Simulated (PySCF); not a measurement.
# Frequency calculation of HfBr2

HfBr2, computed with UKS-based PBE0, Hf def2-TZVP with ECP60, Br def2-TZVP; non-relativistic Hamiltonian with a scalar-relativistic core potential; density fitting (PySCF 2.14.0).

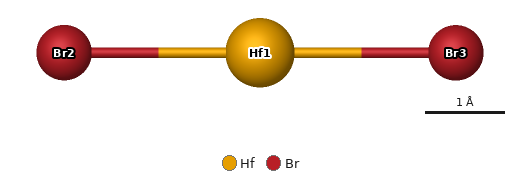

Fig. 1: The structure (ball-and-stick view, seen on its broad side; atoms are numbered from 1 in the order of the input). Sticks mark near contacts.

### Key numbers

- outcome: converged
- total energy: −5195.802953 hartree
- ⟨S²⟩: 0.663
- HOMO: −6.18 eV
- LUMO: −2.69 eV
- zero-point energy: 0.001151 hartree
- dipole moment: 0.00 D
- wavenumbers, lowest and highest: 8 and 271 cm⁻¹
- hardware: 4 threads of Arm Neoverse V2, 24 GiB of memory available, shared host
- wall time: 49 s (CPU time 2.7 min)
- peak memory: 1.4 GiB

### Remarks

Checks after the run noted: the SCF density has lower symmetry than the nuclear frame; a mode under 25 cm-1 is near the numerical noise; spin contamination. ⟨S²⟩ is 0.66 against 0.00 for a pure state: the solution is spin-contaminated.

### Input
```python
from pyscf import gto, scf, dft
mol = gto.M(atom='''
Hf     0.000000    -0.000000    -0.000000
Br     2.485690     0.000000     0.000000
Br    -2.485690    -0.000000    -0.000000''',
    basis={'Hf': 'def2-TZVP', 'Br': 'def2-TZVP'},
    ecp={'Hf': 'def2-TZVP'},
    charge=0, spin=0)
mf = dft.UKS(mol, xc='PBE0')
mf.grids.atom_grid = (75, 302)
aux = {'Hf': 'def2-universal-JKFIT', 'Br': 'def2-universal-JKFIT'}
mf = mf.density_fit(auxbasis=aux)
mf.conv_tol = 1e-09
mf.diis_space = 10
mf.max_cycle = 60
mf.verbose = 4
mf.kernel()
```

The script is an equivalent of the set-up of the self-consistent field. The run itself was carried out by a driver, which started from the orbitals of the step before it where there was one and computed the further properties.

Command:
```bash
OMP_NUM_THREADS=4 python axn.py task.json out
```

### Output
```
init E= -5195.8029530756
  alpha nocc = 41  HOMO = -0.22705279919045  LUMO = -0.0987525195890256
  beta  nocc = 41  HOMO = -0.227052799190346  LUMO = -0.0987525195890256
  HOMO = -0.22705279919  LUMO = -0.098752519589  gap/eV = 3.49123
cycle= 1 E= -5195.80295307558  delta_E= 2e-11  |g|= 1.01e-05  |ddm|= 1.95e-05
  alpha nocc = 41  HOMO = -0.227056740284141  LUMO = -0.0987575675854563
  beta  nocc = 41  HOMO = -0.227056740284119  LUMO = -0.0987575675854563
  HOMO = -0.227056740284  LUMO = -0.0987575675855  gap/eV = 3.49120
cycle= 2 E= -5195.80295307547  delta_E= 1.08e-10  |g|= 1.69e-05  |ddm|= 3.09e-05
  alpha nocc = 41  HOMO = -0.227054156438841  LUMO = -0.0987545232139448
  beta  nocc = 41  HOMO = -0.227054156438864  LUMO = -0.0987545232139448
  HOMO = -0.227054156439  LUMO = -0.0987545232139  gap/eV = 3.49121
cycle= 3 E= -5195.80295307565  delta_E= -1.78e-10  |g|= 8.14e-07  |ddm|= 1.96e-05
  alpha nocc = 41  HOMO = -0.227054247075286  LUMO = -0.0987547790411513
  beta  nocc = 41  HOMO = -0.227054247075264  LUMO = -0.0987547790411513
  HOMO = -0.227054247075  LUMO = -0.0987547790412  gap/eV = 3.49121
cycle= 4 E= -5195.80295307565  delta_E= 2.73e-12  |g|= 6.25e-07  |ddm|= 4.26e-06
  alpha nocc = 41  HOMO = -0.227054209295094  LUMO = -0.0987548449379742
  beta  nocc = 41  HOMO = -0.22705420929504  LUMO = -0.0987548449379742
  HOMO = -0.227054209295  LUMO = -0.098754844938  gap/eV = 3.49120
Extra cycle  E= -5195.80295307566  delta_E= -1.27e-11  |g|= 5.77e-07  |ddm|= 4.03e-06
converged SCF energy = -5195.80295307566  <S^2> = 0.66301626  2S+1 = 1.9110377
```

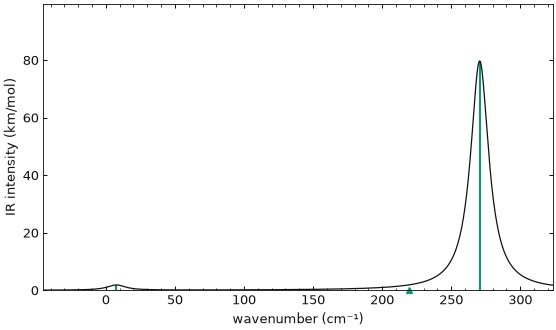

Fig. 2: Harmonic infrared spectrum, unscaled: sticks (degenerate modes added up, dark ones marked on the axis) with a Lorentzian envelope of 16 cm⁻¹ full width, scaled to the tallest stick. 4 modes from 8 to 271 cm⁻¹, none imaginary. The strongest line is at 271 cm⁻¹ (80 km/mol). All modes, in cm⁻¹ (km/mol): 8 (0.9), 8 (0.9), 219 (0.0), 271 (80).

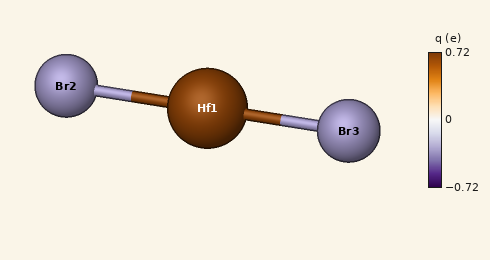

Fig. 3: Mulliken charges, as the colour of each atom (ball-and-stick view, seen at a tilt; atoms are numbered from 1 in the order of the input). By element: Hf +0.69 and Br −0.35 e.
